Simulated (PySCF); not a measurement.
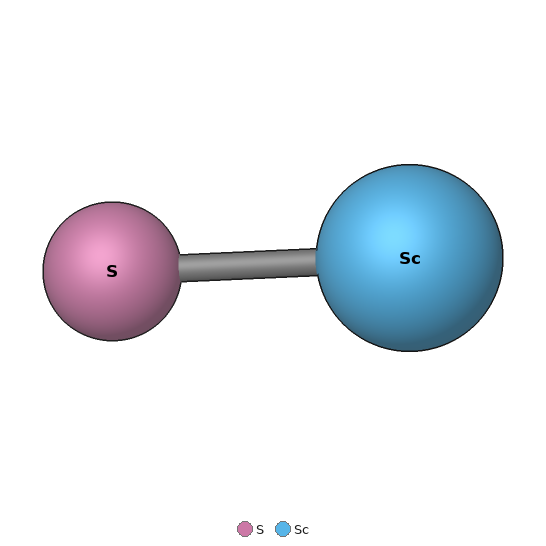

State: neutral, doublet. The computed structure is the end point of a PBE0-D3(BJ)/def2-SVP optimisation. No frequency run is at hand to confirm it as a minimum. Properties computed with UKS BHandHLYP, IGLO-III on S, def2-TZVP-core on Sc, non-relativistic (PySCF 2.14.0).

Question: What is the ⟨S²⟩ of the determinant?

Answer: 0.756.

Question: Give the isotropic g value at this level.

Answer: 1.99380.

The run may have ended in an electronic state that isn't the lowest.

The PySCF run behind this (2 atoms in its input) took 29 s of wall time on one thread (processor not recorded).
